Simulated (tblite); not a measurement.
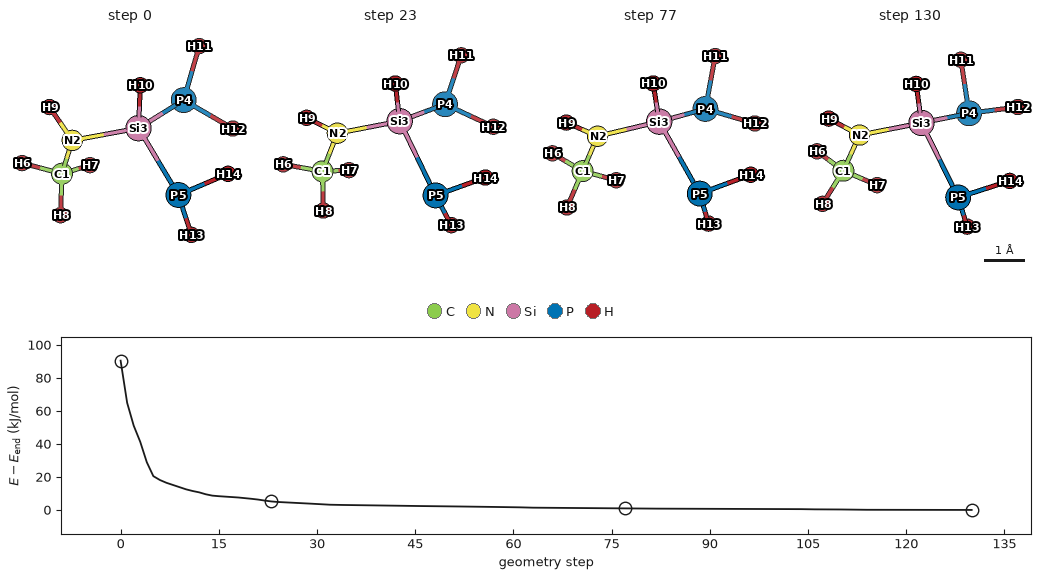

Frames of a relaxation of CH₉NP₂Si (charge +1, multiplicity 2), marked on the history of the run. A ball-and-stick model, seen at a tilt.

Theory: GFN2-xTB geometry optimisation, gas phase in tblite 0.8.0. 

**What happens along the run?**

H12 moves most after the best rigid fit: 0.82 Å. By element the largest moves are H 0.82 Å, P 0.38 Å, N 0.26 Å, Si 0.17 Å, C 0.10 Å. Near-neighbour distances that change, for instance: Si3–P5 2.213 → 2.315 Å, P4–H11 1.462 → 1.393 Å, Si3–P4 2.231 → 2.292 Å, N2–Si3 1.764 → 1.706 Å. Bond angles that change, for instance: P4–Si3–H10 105.7° → 125.7°, Si3–P4–H11 108.3° → 95.2°, H13–P5–H14 106.6° → 94.0°. Over 130 geometry steps the energy falls by 90.5 kJ/mol. The run took 3 s on 1 thread of AMD EPYC, on a shared host. From step 0 to 23: H9 moves most (0.45 Å), energy −85.3 kJ/mol. From step 23 to 77: H6 moves most (0.45 Å), energy −4.27 kJ/mol. From step 77 to 130: H atoms move most (0.47 Å), energy −0.89 kJ/mol.

| step | E − E(0), kJ/mol |
| --- | --- |
| 0 | 0.00 |
| 1 | -25.57 |
| 2 | -39.39 |
| 3 | -49.21 |
| 4 | -61.55 |
| 5 | -70.00 |
| 6 | -72.33 |
| 7 | -74.03 |
| 8 | -75.35 |
| 9 | -76.73 |
| 10 | -77.99 |
| 16 | -82.40 |
| 23 | -85.32 |
| 29 | -86.66 |
| 35 | -87.51 |
| 42 | -87.90 |
| 48 | -88.23 |
| 54 | -88.51 |
| 61 | -88.90 |
| 67 | -89.27 |
| 73 | -89.47 |
| 79 | -89.62 |
| 86 | -89.74 |
| 92 | -89.79 |
| 98 | -89.85 |
| 105 | -90.07 |
| 111 | -90.26 |
| 117 | -90.39 |
| 124 | -90.45 |
| 130 | -90.48 |
